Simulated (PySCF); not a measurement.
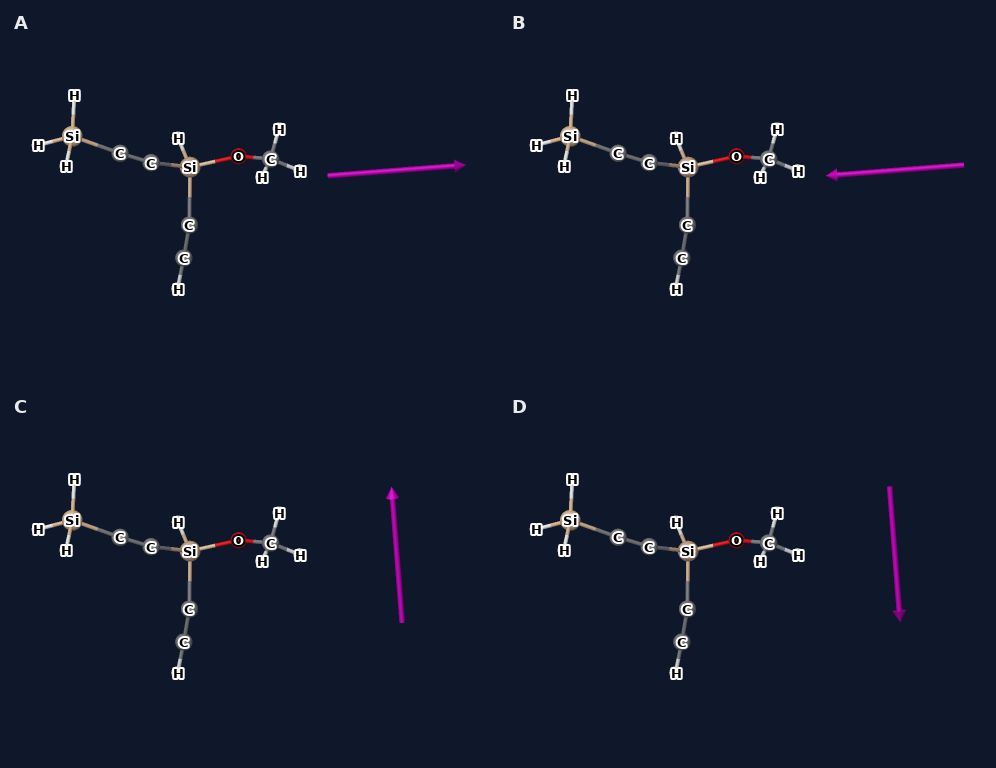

The same molecule four times, each with an arrow. Geometry: a frame of a GFN2-xTB molecular-dynamics simulation, not a minimum. Properties computed with PBE0/pcSseg-1, gas phase (PySCF 2.14.0).

### Which arrow points along the dipole moment, from the negative to the positive end?

C. The dipole moment is 0.56 D.

Run time: the PBE0/pcSseg-1 NMR shielding run behind this (16 atoms in its input) took 27 s of wall time on one thread (processor not recorded).
